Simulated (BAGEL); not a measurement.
# HF/cc-pVDZ (density fitting with qzvpp-jkfit) run of GeN2H6 (SMILES [NH2][GeH2][NH2])

Aim: the vertical ionisation energy of GeN2H6 at HF/cc-pVDZ (density fitting with qzvpp-jkfit), from 2 runs. 

Program for the calculation: BAGEL 1.2.2.

## (1) The system as given

GeN2H6: 9 atoms, total charge 0, spin state singlet. SMILES: `[NH2][GeH2][NH2]`. The coordinates come from a PBE0-D4/def2-TZVP relaxation. This is one conformer, not always the lowest.

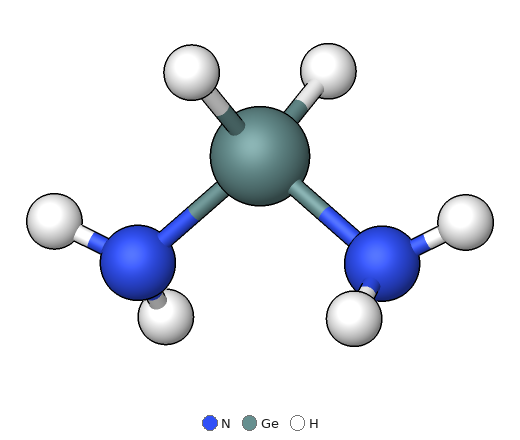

Viewed from a chosen angle; nitrogen blue, germanium teal, hydrogen white.

## (2) A single-point energy at HF/cc-pVDZ (density fitting with qzvpp-jkfit)

File job.json:

```json
{ "bagel" : [

{
  "title" : "molecule",
  "basis" : "cc-pvdz.json",
  "df_basis" : "qzvpp-jkfit",
  "angstrom" : "true",
  "geometry" : [
    { "atom" : "N", "xyz" : [      -1.105800,       0.639500,      -0.846000 ] },
    { "atom" : "Ge", "xyz" : [       0.520900,       0.271500,      -0.087500 ] },
    { "atom" : "N", "xyz" : [       0.178700,      -1.162400,       1.000600 ] },
    { "atom" : "H", "xyz" : [      -1.468700,      -0.096700,      -1.435300 ] },
    { "atom" : "H", "xyz" : [      -1.162400,       1.519600,      -1.337900 ] },
    { "atom" : "H", "xyz" : [       0.949100,       1.586100,       0.605600 ] },
    { "atom" : "H", "xyz" : [       1.642800,      -0.204000,      -1.040000 ] },
    { "atom" : "H", "xyz" : [       0.995600,      -1.630900,       1.365300 ] },
    { "atom" : "H", "xyz" : [      -0.461700,      -0.969200,       1.758000 ] }
  ]
},

{
  "title" : "hf"
},

{
  "title" : "print",
  "file" : "orbitals.molden",
  "orbitals" : "true"
}

]}
```

The basis set cc-pVDZ is read from a file made from the Basis Set Exchange's data (not shown).

Launch:

```bash
$ BAGEL_NUM_THREADS=1 BAGEL job.json > job.out
```

The log of the run:

```text
* using 1 threads per process

  ===============================================================
  ===============================================================

  *** Geometry ***

  { "atom" : "N", "xyz" : [     -2.089659,      1.208480,     -1.598708 ] },
  { "atom" : "Ge", "xyz" : [      0.984358,      0.513061,     -0.165351 ] },
  { "atom" : "N", "xyz" : [      0.337694,     -2.196618,      1.890860 ] },
  { "atom" : "H", "xyz" : [     -2.775441,     -0.182737,     -2.712324 ] },
  { "atom" : "H", "xyz" : [     -2.196618,      2.871628,     -2.528265 ] },
  { "atom" : "H", "xyz" : [      1.793539,      2.997295,      1.144418 ] },
  { "atom" : "H", "xyz" : [      3.104442,     -0.385504,     -1.965315 ] },
  { "atom" : "H", "xyz" : [      1.881411,     -3.081954,      2.580043 ] },
  { "atom" : "H", "xyz" : [     -0.872487,     -1.831523,      3.322139 ] },

  Number of auxiliary basis functions:      528

  Since a DF basis is specified, we compute 2- and 3-index integrals:
    o Being stored without compression. Storage requirement is 0.031 GB

  Number of basis functions:       85
  Number of electrons      :       52

    * METHOD: MOLECULE                             0.30

  *** RHF ***

  === Nuclear Repulsion ===
   215.1071607444

      * DIIS with orbital gradients will be used.

  === RHF iteration (cc-pvdz.json) ===
      0      -2187.44573426          0.02038297           0.09
      1      -2187.64263511          0.01349744           0.08
      2      -2187.74590109          0.00129030           0.08
      3      -2187.74728335          0.00017306           0.08
      4      -2187.74730832          0.00004395           0.08
      5      -2187.74731076          0.00001460           0.08
      6      -2187.74731113          0.00000412           0.08
      7      -2187.74731115          0.00000099           0.08
      8      -2187.74731116          0.00000023           0.08
      9      -2187.74731116          0.00000008           0.08
     10      -2187.74731116          0.00000002           0.08
     11      -2187.74731116          0.00000001           0.08
    * SCF iteration converged.

    * Permanent dipole moment:
           (   -0.222389,    -0.120572,     0.037243) a.u.

    * METHOD: HF                                   1.17

    * METHOD: PRINT                                0.03

  ===============================================================
```

Wall time 1.8 s (1 thread of AMD EPYC 7B13 (Zen 3), shared host); peak memory 0.14 GiB.

## (3) The doublet cation, same level

File input.json:

```json
{ "bagel": [

{
  "title": "molecule",
  "basis": "cc-pvdz.json",
  "df_basis": "qzvpp-jkfit",
  "angstrom": "true",
  "geometry": [
    { "atom": "N", "xyz": [      -1.105800,       0.639500,      -0.846000 ] },
    { "atom": "Ge", "xyz": [       0.520900,       0.271500,      -0.087500 ] },
    { "atom": "N", "xyz": [       0.178700,      -1.162400,       1.000600 ] },
    { "atom": "H", "xyz": [      -1.468700,      -0.096700,      -1.435300 ] },
    { "atom": "H", "xyz": [      -1.162400,       1.519600,      -1.337900 ] },
    { "atom": "H", "xyz": [       0.949100,       1.586100,       0.605600 ] },
    { "atom": "H", "xyz": [       1.642800,      -0.204000,      -1.040000 ] },
    { "atom": "H", "xyz": [       0.995600,      -1.630900,       1.365300 ] },
    { "atom": "H", "xyz": [      -0.461700,      -0.969200,       1.758000 ] }
  ]
},

{
  "title": "uhf",
  "charge": 1,
  "nopen": 1
},

{
  "title": "print",
  "file": "orbitals.molden",
  "orbitals": "true"
}

]}
```

The basis set cc-pVDZ is read from a file made from the Basis Set Exchange's data (not shown).

Launch:

```bash
$ BAGEL_NUM_THREADS=1 BAGEL input.json > input.out
```

The log of the run:

```text
* using 1 threads per process

  ===============================================================
  ===============================================================

  *** Geometry ***

  { "atom" : "N", "xyz" : [     -2.089659,      1.208480,     -1.598708 ] },
  { "atom" : "Ge", "xyz" : [      0.984358,      0.513061,     -0.165351 ] },
  { "atom" : "N", "xyz" : [      0.337694,     -2.196618,      1.890860 ] },
  { "atom" : "H", "xyz" : [     -2.775441,     -0.182737,     -2.712324 ] },
  { "atom" : "H", "xyz" : [     -2.196618,      2.871628,     -2.528265 ] },
  { "atom" : "H", "xyz" : [      1.793539,      2.997295,      1.144418 ] },
  { "atom" : "H", "xyz" : [      3.104442,     -0.385504,     -1.965315 ] },
  { "atom" : "H", "xyz" : [      1.881411,     -3.081954,      2.580043 ] },
  { "atom" : "H", "xyz" : [     -0.872487,     -1.831523,      3.322139 ] },

  Number of auxiliary basis functions:      528

  Since a DF basis is specified, we compute 2- and 3-index integrals:
    o Being stored without compression. Storage requirement is 0.031 GB

  Number of basis functions:       85
  Number of electrons      :       52

    * METHOD: MOLECULE                             0.30

  *** Open-shell HF ***

  === Nuclear Repulsion ===
   215.1071607444

      * DIIS with orbital gradients will be used.

  === UHF iteration (cc-pvdz.json) ===
      0      -2187.03151331          0.04052734           0.17
      1      -2187.20420141          0.03547800           0.16
      2      -2187.29160203          0.02300457           0.16
      3      -2187.38122565          0.00243294           0.17
      4      -2187.38621212          0.00158414           0.16
      5      -2187.38907226          0.00140330           0.15
      6      -2187.39548290          0.00090293           0.15
      7      -2187.39601211          0.00035990           0.16
      8      -2187.39648711          0.00022277           0.16
      9      -2187.39659560          0.00017113           0.20
     10      -2187.39663180          0.00012986           0.15
     11      -2187.39662318          0.00005407           0.15
     12      -2187.39664943          0.00003174           0.15
     13      -2187.39665455          0.00002050           0.15
     14      -2187.39665579          0.00001081           0.15
     15      -2187.39665594          0.00000561           0.14
     16      -2187.39665602          0.00000520           0.15
     17      -2187.39665605          0.00000260           0.15
     18      -2187.39665605          0.00000116           0.17
     19      -2187.39665605          0.00000068           0.15
     20      -2187.39665606          0.00000058           0.15
     21      -2187.39665606          0.00000039           0.15
     22      -2187.39665606          0.00000036           0.15
     23      -2187.39665606          0.00000021           0.15
     24      -2187.39665606          0.00000024           0.15
     25      -2187.39665606          0.00000024           0.15
     26      -2187.39665606          0.00000023           0.15
     27      -2187.39665606          0.00000019           0.15
     28      -2187.39665606          0.00000018           0.15
     29      -2187.39665606          0.00000015           0.15
     30      -2187.39665606          0.00000019           0.17
     31      -2187.39665606          0.00000023           0.15
     32      -2187.39665606          0.00000019           0.15
     33      -2187.39665606          0.00000008           0.16
     34      -2187.39665606          0.00000005           0.16
     35      -2187.39665606          0.00000004           0.15
     36      -2187.39665606          0.00000004           0.15
     37      -2187.39665606          0.00000001           0.15
    * SCF iteration converged.

    * S^2 (UHF) is 0.7884

    * Permanent dipole moment:
           (    0.287735,     0.155591,    -0.048194) a.u.

    * METHOD: UHF                                  6.10

    * METHOD: PRINT                                0.03

  ===============================================================
```

Wall time 6.9 s (1 thread of AMD EPYC 7B13 (Zen 3), shared host); peak memory 0.14 GiB.

## (4) Outcome

Level: HF/cc-pVDZ (density fitting with qzvpp-jkfit).

```
                                          quantity           value
                      singlet GeN2H6: total energy  -2187.74731 Eh
                     singlet GeN2H6: dipole moment          0.65 D
                       singlet GeN2H6: HOMO energy       -10.61 eV
                       singlet GeN2H6: LUMO energy         4.50 eV
                     singlet GeN2H6: HOMO–LUMO gap        15.10 eV
                      doublet cation: total energy  -2187.39666 Eh
                              doublet cation: ⟨S²⟩           0.788
vertical ionisation energy (to the doublet cation)        9.542 eV
```

Removing an electron at fixed nuclei costs 9.54 eV (220 kcal/mol). The negative HOMO energy of the first species, 10.61 eV, lies 1.06 eV above that difference.
